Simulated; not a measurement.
# C$_{2}$H$_{6}$ClGaO: molecular dynamics (part 1 of 4)

System: C$_{2}$H$_{6}$ClGaO.
Method: RHF/def2-SVP.

It belongs to a series of runs on one base structure; here: dynamics from the highest image of the converged band. Figures and captions count atoms from 1; the log counts them from 0 in places.

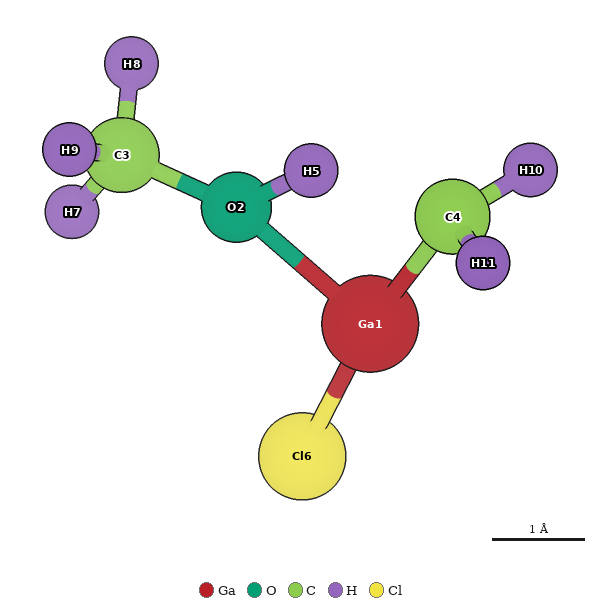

Fig. 1: The starting structure (ball-and-stick view, seen at a tilt; atoms are numbered from 1 in the order of the input). Sticks mark near contacts.

## The input
```yaml
crystal:
  periodic: [false, false, false]
  atoms:
    - { symbol: Ga, position_ang: [-0.281929, -1.331335, 0.808257] }
    - { symbol: O, position_ang: [0.279195, 0.153621, -0.372907] }
    - { symbol: C, position_ang: [1.18077, 0.805301, -1.221206] }
    - { symbol: C, position_ang: [-1.659357, -0.047372, 1.221935] }
    - { symbol: H, position_ang: [-0.614362, 0.573115, 0.112091] }
    - { symbol: Cl, position_ang: [1.125498, -2.93787, 0.553257] }
    - { symbol: H, position_ang: [1.990745, 0.122226, -1.472374] }
    - { symbol: H, position_ang: [1.601156, 1.684546, -0.731637] }
    - { symbol: H, position_ang: [0.68325, 1.114144, -2.140843] }
    - { symbol: H, position_ang: [-1.640813, 0.261633, 2.270687] }
    - { symbol: H, position_ang: [-2.664057, -0.398108, 0.972743] }
basis:
  gaussian: { orbitals: def2-SVP }
hamiltonian:
  xc: hf
md:
  timestep: 0.5
  n_steps: 200
  ensemble: nve
  temperature: 300.0
  initial_velocities: maxwell_boltzmann
  seed: 3250
```

Command:
```bash
dft run input.yaml --threads 2 --pin off --max-ram 3072MiB --backend cpu --events-out ev --progress --plain --runs-dir out
```

## Output
```
Engine: dft, x86_64-unknown-linux-gnu
Functional definition: HF
  exchange = exact_x
  correlation = 0
1304 factors; integrals over basis functions are off by at most 4.1e-4 eV
mean field evaluation 1: about -69012.7623 eV, gradient 3.5e1 eV
mean field evaluation 2: about -69012.8368 eV, gradient 3.5e1 eV
mean field evaluation 4: about -69015.9417 eV, gradient 3.6e0 eV
mean field evaluation 8: about -69015.9874 eV, gradient 1.4e-1 eV
mean field -69015.98762256 eV, -2536.2907644124 hartree, gradient 2.6e-5 eV, S^2 0.000000; 0 other end points of the search recorded, 0 dependent functions left out
the calculation of the forces begins
reference -69015.98762256 eV, -2536.2907644124 hartree; 37, 37 occupied and 85, 85 virtual orbitals, 1304 factors
md step     0: t =     0.00 fs  T =   300.0 K  F+E_penalty+E_count = -69015.98762256 eV  E_kin = 0.349002 eV  conserved = -69015.63862056 eV  (37 SCF iters)
these checks for a lower state are left out or cut short: starts, cluster_reference, orbital_swaps, neighbouring_geometries, increment
1304 factors; integrals over basis functions are off by at most 4.3e-4 eV
mean field evaluation 16: about -69015.9769 eV, gradient 3.4e-4 eV
mean field -69015.97685959 eV, -2536.2903688807 hartree, gradient 3.3e-5 eV, S^2 0.000000; 0 other end points of the search recorded, 0 dependent functions left out
the calculation of the forces begins
reference -69015.97685959 eV, -2536.2903688807 hartree; 37, 37 occupied and 85, 85 virtual orbitals, 1304 factors
md step     1: t =     0.50 fs  T =   291.0 K  F+E_penalty+E_count = -69015.97685959 eV  E_kin = 0.338523 eV  conserved = -69015.63833689 eV  (36 SCF iters)
[... from here on the SCF iterations and repeated set-up lines of each step are left out, up to the last step ...]
md step     2: t =     1.00 fs  T =   267.1 K  F+E_penalty+E_count = -69015.94848536 eV  E_kin = 0.310722 eV  conserved = -69015.63776298 eV  (36 SCF iters)
md step     3: t =     1.50 fs  T =   235.7 K  F+E_penalty+E_count = -69015.91123944 eV  E_kin = 0.274151 eV  conserved = -69015.63708882 eV  (37 SCF iters)
md step     4: t =     2.00 fs  T =   205.5 K  F+E_penalty+E_count = -69015.87555556 eV  E_kin = 0.239053 eV  conserved = -69015.63650253 eV  (37 SCF iters)
md step     5: t =     2.50 fs  T =   184.3 K  F+E_penalty+E_count = -69015.85058050 eV  E_kin = 0.214438 eV  conserved = -69015.63614297 eV  (35 SCF iters)
md step     6: t =     3.00 fs  T =   177.0 K  F+E_penalty+E_count = -69015.84194659 eV  E_kin = 0.205875 eV  conserved = -69015.63607137 eV  (37 SCF iters)
md step     7: t =     3.50 fs  T =   184.4 K  F+E_penalty+E_count = -69015.85077482 eV  E_kin = 0.214512 eV  conserved = -69015.63626271 eV  (37 SCF iters)
md step     8: t =     4.00 fs  T =   204.1 K  F+E_penalty+E_count = -69015.87404085 eV  E_kin = 0.237418 eV  conserved = -69015.63662278 eV  (37 SCF iters)
md step     9: t =     4.50 fs  T =   231.3 K  F+E_penalty+E_count = -69015.90608207 eV  E_kin = 0.269072 eV  conserved = -69015.63701040 eV  (36 SCF iters)
md step    10: t =     5.00 fs  T =   261.0 K  F+E_penalty+E_count = -69015.94087748 eV  E_kin = 0.303618 eV  conserved = -69015.63725931 eV  (36 SCF iters)
md step    11: t =     5.50 fs  T =   290.1 K  F+E_penalty+E_count = -69015.97473124 eV  E_kin = 0.337532 eV  conserved = -69015.63719947 eV  (36 SCF iters)
md step    12: t =     6.00 fs  T =   320.0 K  F+E_penalty+E_count = -69016.00895613 eV  E_kin = 0.372256 eV  conserved = -69015.63670008 eV  (36 SCF iters)
md step    13: t =     6.50 fs  T =   357.7 K  F+E_penalty+E_count = -69016.05185287 eV  E_kin = 0.416108 eV  conserved = -69015.63574464 eV  (36 SCF iters)
md step    14: t =     7.00 fs  T =   416.3 K  F+E_penalty+E_count = -69016.11886373 eV  E_kin = 0.484348 eV  conserved = -69015.63451560 eV  (35 SCF iters)
md step    15: t =     7.50 fs  T =   512.6 K  F+E_penalty+E_count = -69016.22973065 eV  E_kin = 0.596290 eV  conserved = -69015.63344112 eV  (36 SCF iters)
md step    16: t =     8.00 fs  T =   661.0 K  F+E_penalty+E_count = -69016.40214419 eV  E_kin = 0.768965 eV  conserved = -69015.63317905 eV  (37 SCF iters)
md step    17: t =     8.50 fs  T =   866.1 K  F+E_penalty+E_count = -69016.64223162 eV  E_kin = 1.007620 eV  conserved = -69015.63461161 eV  (35 SCF iters)
md step    18: t =     9.00 fs  T =  1111.7 K  F+E_penalty+E_count = -69016.93218826 eV  E_kin = 1.293337 eV  conserved = -69015.63885149 eV  (35 SCF iters)
md step    19: t =     9.50 fs  T =  1348.4 K  F+E_penalty+E_count = -69017.21555571 eV  E_kin = 1.568666 eV  conserved = -69015.64688977 eV  (35 SCF iters)
md step    20: t =    10.00 fs  T =  1486.5 K  F+E_penalty+E_count = -69017.38709000 eV  E_kin = 1.729344 eV  conserved = -69015.65774557 eV  (38 SCF iters)
md step    21: t =    10.50 fs  T =  1420.9 K  F+E_penalty+E_count = -69017.31695727 eV  E_kin = 1.652977 eV  conserved = -69015.66397992 eV  (35 SCF iters)
md step    22: t =    11.00 fs  T =  1132.7 K  F+E_penalty+E_count = -69016.96850824 eV  E_kin = 1.317695 eV  conserved = -69015.65081333 eV  (35 SCF iters)
md step    23: t =    11.50 fs  T =   829.4 K  F+E_penalty+E_count = -69016.58571115 eV  E_kin = 0.964850 eV  conserved = -69015.62086089 eV  (34 SCF iters)
md step    24: t =    12.00 fs  T =   843.0 K  F+E_penalty+E_count = -69016.59711522 eV  E_kin = 0.980661 eV  conserved = -69015.61645412 eV  (34 SCF iters)
md step    25: t =    12.50 fs  T =  1216.4 K  F+E_penalty+E_count = -69017.06070371 eV  E_kin = 1.415036 eV  conserved = -69015.64566768 eV  (35 SCF iters)
md step    26: t =    13.00 fs  T =  1636.3 K  F+E_penalty+E_count = -69017.56818260 eV  E_kin = 1.903557 eV  conserved = -69015.66462582 eV  (35 SCF iters)
md step    27: t =    13.50 fs  T =  1839.8 K  F+E_penalty+E_count = -69017.80219120 eV  E_kin = 2.140309 eV  conserved = -69015.66188194 eV  (35 SCF iters)
md step    28: t =    14.00 fs  T =  1800.6 K  F+E_penalty+E_count = -69017.74659323 eV  E_kin = 2.094731 eV  conserved = -69015.65186249 eV  (35 SCF iters)
md step    29: t =    14.50 fs  T =  1610.5 K  F+E_penalty+E_count = -69017.51725918 eV  E_kin = 1.873590 eV  conserved = -69015.64366947 eV  (35 SCF iters)
md step    30: t =    15.00 fs  T =  1362.2 K  F+E_penalty+E_count = -69017.22348549 eV  E_kin = 1.584662 eV  conserved = -69015.63882379 eV  (35 SCF iters)
md step    31: t =    15.50 fs  T =  1115.4 K  F+E_penalty+E_count = -69016.93392059 eV  E_kin = 1.297602 eV  conserved = -69015.63631880 eV  (35 SCF iters)
md step    32: t =    16.00 fs  T =   903.0 K  F+E_penalty+E_count = -69016.68549786 eV  E_kin = 1.050456 eV  conserved = -69015.63504139 eV  (35 SCF iters)
md step    33: t =    16.50 fs  T =   742.2 K  F+E_penalty+E_count = -69016.49776794 eV  E_kin = 0.863466 eV  conserved = -69015.63430146 eV  (37 SCF iters)
md step    34: t =    17.00 fs  T =   643.5 K  F+E_penalty+E_count = -69016.38241398 eV  E_kin = 0.748613 eV  conserved = -69015.63380140 eV  (36 SCF iters)
md step    35: t =    17.50 fs  T =   613.7 K  F+E_penalty+E_count = -69016.34739467 eV  E_kin = 0.713890 eV  conserved = -69015.63350424 eV  (36 SCF iters)
md step    36: t =    18.00 fs  T =   656.6 K  F+E_penalty+E_count = -69016.39737580 eV  E_kin = 0.763883 eV  conserved = -69015.63349260 eV  (36 SCF iters)
md step    37: t =    18.50 fs  T =   772.4 K  F+E_penalty+E_count = -69016.53246744 eV  E_kin = 0.898609 eV  conserved = -69015.63385875 eV  (36 SCF iters)
md step    38: t =    19.00 fs  T =   956.0 K  F+E_penalty+E_count = -69016.74687101 eV  E_kin = 1.112196 eV  conserved = -69015.63467531 eV  (36 SCF iters)
md step    39: t =    19.50 fs  T =  1196.3 K  F+E_penalty+E_count = -69017.02784569 eV  E_kin = 1.391760 eV  conserved = -69015.63608605 eV  (34 SCF iters)
md step    40: t =    20.00 fs  T =  1474.4 K  F+E_penalty+E_count = -69017.35374935 eV  E_kin = 1.715262 eV  conserved = -69015.63848747 eV  (35 SCF iters)
md step    41: t =    20.50 fs  T =  1758.7 K  F+E_penalty+E_count = -69017.68870589 eV  E_kin = 2.045997 eV  conserved = -69015.64270889 eV  (35 SCF iters)
md step    42: t =    21.00 fs  T =  1996.1 K  F+E_penalty+E_count = -69017.97196869 eV  E_kin = 2.322088 eV  conserved = -69015.64988080 eV  (36 SCF iters)
md step    43: t =    21.50 fs  T =  2102.5 K  F+E_penalty+E_count = -69018.10594706 eV  E_kin = 2.445966 eV  conserved = -69015.65998151 eV  (35 SCF iters)
md step    44: t =    22.00 fs  T =  1977.4 K  F+E_penalty+E_count = -69017.96776839 eV  E_kin = 2.300401 eV  conserved = -69015.66736745 eV  (35 SCF iters)
md step    45: t =    22.50 fs  T =  1590.2 K  F+E_penalty+E_count = -69017.50695986 eV  E_kin = 1.849998 eV  conserved = -69015.65696231 eV  (35 SCF iters)
md step    46: t =    23.00 fs  T =  1139.3 K  F+E_penalty+E_count = -69016.94943284 eV  E_kin = 1.325439 eV  conserved = -69015.62399340 eV  (35 SCF iters)
md step    47: t =    23.50 fs  T =  1018.0 K  F+E_penalty+E_count = -69016.79415050 eV  E_kin = 1.184330 eV  conserved = -69015.60982044 eV  (35 SCF iters)
md step    48: t =    24.00 fs  T =  1373.1 K  F+E_penalty+E_count = -69017.23609738 eV  E_kin = 1.597347 eV  conserved = -69015.63875056 eV  (35 SCF iters)
md step    49: t =    24.50 fs  T =  1892.9 K  F+E_penalty+E_count = -69017.86710970 eV  E_kin = 2.202086 eV  conserved = -69015.66502397 eV  (34 SCF iters)
md step    50: t =    25.00 fs  T =  2225.5 K  F+E_penalty+E_count = -69018.25530413 eV  E_kin = 2.588964 eV  conserved = -69015.66634000 eV  (34 SCF iters)
md step    51: t =    25.50 fs  T =  2278.9 K  F+E_penalty+E_count = -69018.30773076 eV  E_kin = 2.651181 eV  conserved = -69015.65654987 eV  (34 SCF iters)
md step    52: t =    26.00 fs  T =  2129.9 K  F+E_penalty+E_count = -69018.12500513 eV  E_kin = 2.477812 eV  conserved = -69015.64719350 eV  (34 SCF iters)
md step    53: t =    26.50 fs  T =  1880.9 K  F+E_penalty+E_count = -69017.82904983 eV  E_kin = 2.188092 eV  conserved = -69015.64095755 eV  (34 SCF iters)
md step    54: t =    27.00 fs  T =  1608.4 K  F+E_penalty+E_count = -69017.50826839 eV  E_kin = 1.871083 eV  conserved = -69015.63718498 eV  (33 SCF iters)
md step    55: t =    27.50 fs  T =  1361.5 K  F+E_penalty+E_count = -69017.21880487 eV  E_kin = 1.583848 eV  conserved = -69015.63495656 eV  (34 SCF iters)
md step    56: t =    28.00 fs  T =  1170.0 K  F+E_penalty+E_count = -69016.99489937 eV  E_kin = 1.361146 eV  conserved = -69015.63375371 eV  (35 SCF iters)
md step    57: t =    28.50 fs  T =  1050.6 K  F+E_penalty+E_count = -69016.85548822 eV  E_kin = 1.222164 eV  conserved = -69015.63332384 eV  (34 SCF iters)
md step    58: t =    29.00 fs  T =  1009.3 K  F+E_penalty+E_count = -69016.80761157 eV  E_kin = 1.174143 eV  conserved = -69015.63346814 eV  (35 SCF iters)
md step    59: t =    29.50 fs  T =  1044.7 K  F+E_penalty+E_count = -69016.84925845 eV  E_kin = 1.215290 eV  conserved = -69015.63396850 eV  (34 SCF iters)
md step    60: t =    30.00 fs  T =  1150.1 K  F+E_penalty+E_count = -69016.97261853 eV  E_kin = 1.337969 eV  conserved = -69015.63464934 eV  (34 SCF iters)
md step    61: t =    30.50 fs  T =  1316.3 K  F+E_penalty+E_count = -69017.16679098 eV  E_kin = 1.531287 eV  conserved = -69015.63550370 eV  (34 SCF iters)
md step    62: t =    31.00 fs  T =  1531.2 K  F+E_penalty+E_count = -69017.41808080 eV  E_kin = 1.781259 eV  conserved = -69015.63682212 eV  (34 SCF iters)
md step    63: t =    31.50 fs  T =  1776.5 K  F+E_penalty+E_count = -69017.70601540 eV  E_kin = 2.066709 eV  conserved = -69015.63930662 eV  (35 SCF iters)
md step    64: t =    32.00 fs  T =  2019.7 K  F+E_penalty+E_count = -69017.99370977 eV  E_kin = 2.349611 eV  conserved = -69015.64409846 eV  (33 SCF iters)
md step    65: t =    32.50 fs  T =  2201.4 K  F+E_penalty+E_count = -69018.21329459 eV  E_kin = 2.561020 eV  conserved = -69015.65227491 eV  (34 SCF iters)
md step    66: t =    33.00 fs  T =  2229.8 K  F+E_penalty+E_count = -69018.25654142 eV  E_kin = 2.594069 eV  conserved = -69015.66247209 eV  (34 SCF iters)
md step    67: t =    33.50 fs  T =  2013.9 K  F+E_penalty+E_count = -69018.00853210 eV  E_kin = 2.342906 eV  conserved = -69015.66562562 eV  (33 SCF iters)
md step    68: t =    34.00 fs  T =  1584.7 K  F+E_penalty+E_count = -69017.48992104 eV  E_kin = 1.843579 eV  conserved = -69015.64634161 eV  (34 SCF iters)
md step    69: t =    34.50 fs  T =  1226.1 K  F+E_penalty+E_count = -69017.04138892 eV  E_kin = 1.426427 eV  conserved = -69015.61496152 eV  (34 SCF iters)
md step    70: t =    35.00 fs  T =  1285.4 K  F+E_penalty+E_count = -69017.11423596 eV  E_kin = 1.495388 eV  conserved = -69015.61884789 eV  (35 SCF iters)
md step    71: t =    35.50 fs  T =  1721.3 K  F+E_penalty+E_count = -69017.65437461 eV  E_kin = 2.002412 eV  conserved = -69015.65196269 eV  (34 SCF iters)
md step    72: t =    36.00 fs  T =  2157.1 K  F+E_penalty+E_count = -69018.17711692 eV  E_kin = 2.509434 eV  conserved = -69015.66768326 eV  (36 SCF iters)
md step    73: t =    36.50 fs  T =  2342.9 K  F+E_penalty+E_count = -69018.38759630 eV  E_kin = 2.725603 eV  conserved = -69015.66199327 eV  (36 SCF iters)
md step    74: t =    37.00 fs  T =  2282.6 K  F+E_penalty+E_count = -69018.30624622 eV  E_kin = 2.655425 eV  conserved = -69015.65082130 eV  (36 SCF iters)
md step    75: t =    37.50 fs  T =  2084.2 K  F+E_penalty+E_count = -69018.06687263 eV  E_kin = 2.424585 eV  conserved = -69015.64228791 eV  (36 SCF iters)
md step    76: t =    38.00 fs  T =  1846.2 K  F+E_penalty+E_count = -69017.78527443 eV  E_kin = 2.147749 eV  conserved = -69015.63752494 eV  (36 SCF iters)
md step    77: t =    38.50 fs  T =  1628.2 K  F+E_penalty+E_count = -69017.52968159 eV  E_kin = 1.894177 eV  conserved = -69015.63550438 eV  (37 SCF iters)
md step    78: t =    39.00 fs  T =  1457.0 K  F+E_penalty+E_count = -69017.33001378 eV  E_kin = 1.695010 eV  conserved = -69015.63500420 eV  (38 SCF iters)
md step    79: t =    39.50 fs  T =  1339.9 K  F+E_penalty+E_count = -69017.19387880 eV  E_kin = 1.558771 eV  conserved = -69015.63510814 eV  (37 SCF iters)
md step    80: t =    40.00 fs  T =  1275.9 K  F+E_penalty+E_count = -69017.11962707 eV  E_kin = 1.484337 eV  conserved = -69015.63529009 eV  (37 SCF iters)
md step    81: t =    40.50 fs  T =  1262.6 K  F+E_penalty+E_count = -69017.10423223 eV  E_kin = 1.468889 eV  conserved = -69015.63534366 eV  (37 SCF iters)
md step    82: t =    41.00 fs  T =  1299.1 K  F+E_penalty+E_count = -69017.14655939 eV  E_kin = 1.511295 eV  conserved = -69015.63526413 eV  (37 SCF iters)
md step    83: t =    41.50 fs  T =  1386.0 K  F+E_penalty+E_count = -69017.24753862 eV  E_kin = 1.612371 eV  conserved = -69015.63516743 eV  (37 SCF iters)
md step    84: t =    42.00 fs  T =  1524.2 K  F+E_penalty+E_count = -69017.40841597 eV  E_kin = 1.773147 eV  conserved = -69015.63526883 eV  (37 SCF iters)
md step    85: t =    42.50 fs  T =  1711.9 K  F+E_penalty+E_count = -69017.62746311 eV  E_kin = 1.991550 eV  conserved = -69015.63591296 eV  (36 SCF iters)
md step    86: t =    43.00 fs  T =  1940.3 K  F+E_penalty+E_count = -69017.89484795 eV  E_kin = 2.257214 eV  conserved = -69015.63763386 eV  (36 SCF iters)
md step    87: t =    43.50 fs  T =  2186.7 K  F+E_penalty+E_count = -69018.18502088 eV  E_kin = 2.543819 eV  conserved = -69015.64120182 eV  (37 SCF iters)
md step    88: t =    44.00 fs  T =  2406.1 K  F+E_penalty+E_count = -69018.44656317 eV  E_kin = 2.799124 eV  conserved = -69015.64743868 eV  (35 SCF iters)
md step    89: t =    44.50 fs  T =  2525.2 K  F+E_penalty+E_count = -69018.59376640 eV  E_kin = 2.937687 eV  conserved = -69015.65607977 eV  (36 SCF iters)
md step    90: t =    45.00 fs  T =  2455.3 K  F+E_penalty+E_count = -69018.51891397 eV  E_kin = 2.856293 eV  conserved = -69015.66262072 eV  (35 SCF iters)
md step    91: t =    45.50 fs  T =  2160.0 K  F+E_penalty+E_count = -69018.16876140 eV  E_kin = 2.512867 eV  conserved = -69015.65589461 eV  (33 SCF iters)
md step    92: t =    46.00 fs  T =  1776.0 K  F+E_penalty+E_count = -69017.69729553 eV  E_kin = 2.066132 eV  conserved = -69015.63116306 eV  (34 SCF iters)
md step    93: t =    46.50 fs  T =  1607.0 K  F+E_penalty+E_count = -69017.48534846 eV  E_kin = 1.869485 eV  conserved = -69015.61586324 eV  (34 SCF iters)
md step    94: t =    47.00 fs  T =  1816.5 K  F+E_penalty+E_count = -69017.74705622 eV  E_kin = 2.113227 eV  conserved = -69015.63382956 eV  (33 SCF iters)
md step    95: t =    47.50 fs  T =  2212.5 K  F+E_penalty+E_count = -69018.23057976 eV  E_kin = 2.573932 eV  conserved = -69015.65664823 eV  (34 SCF iters)
md step    96: t =    48.00 fs  T =  2506.5 K  F+E_penalty+E_count = -69018.57687987 eV  E_kin = 2.915855 eV  conserved = -69015.66102515 eV  (33 SCF iters)
md step    97: t =    48.50 fs  T =  2589.2 K  F+E_penalty+E_count = -69018.66617498 eV  E_kin = 3.012070 eV  conserved = -69015.65410460 eV  (33 SCF iters)
md step    98: t =    49.00 fs  T =  2505.2 K  F+E_penalty+E_count = -69018.56069815 eV  E_kin = 2.914383 eV  conserved = -69015.64631468 eV  (33 SCF iters)
md step    99: t =    49.50 fs  T =  2335.3 K  F+E_penalty+E_count = -69018.35790825 eV  E_kin = 2.716729 eV  conserved = -69015.64117902 eV  (33 SCF iters)
md step   100: t =    50.00 fs  T =  2140.0 K  F+E_penalty+E_count = -69018.12795160 eV  E_kin = 2.489508 eV  conserved = -69015.63844345 eV  (33 SCF iters)
md step   101: t =    50.50 fs  T =  1953.7 K  F+E_penalty+E_count = -69017.90985689 eV  E_kin = 2.272766 eV  conserved = -69015.63709137 eV  (33 SCF iters)
md step   102: t =    51.00 fs  T =  1794.1 K  F+E_penalty+E_count = -69017.72351820 eV  E_kin = 2.087171 eV  conserved = -69015.63634754 eV  (34 SCF iters)
md step   103: t =    51.50 fs  T =  1671.4 K  F+E_penalty+E_count = -69017.58024196 eV  E_kin = 1.944453 eV  conserved = -69015.63578854 eV  (33 SCF iters)
md step   104: t =    52.00 fs  T =  1593.3 K  F+E_penalty+E_count = -69017.48877744 eV  E_kin = 1.853532 eV  conserved = -69015.63524582 eV  (34 SCF iters)
md step   105: t =    52.50 fs  T =  1567.0 K  F+E_penalty+E_count = -69017.45768342 eV  E_kin = 1.822958 eV  conserved = -69015.63472515 eV  (37 SCF iters)
```

The run behind this (11 atoms in its input) needed 4.4 min on 2 threads of Intel Xeon 6975P-C (Granite Rapids), with a peak memory of 0.32 GiB. The host was shared, so the time is rough. The program was a development build.
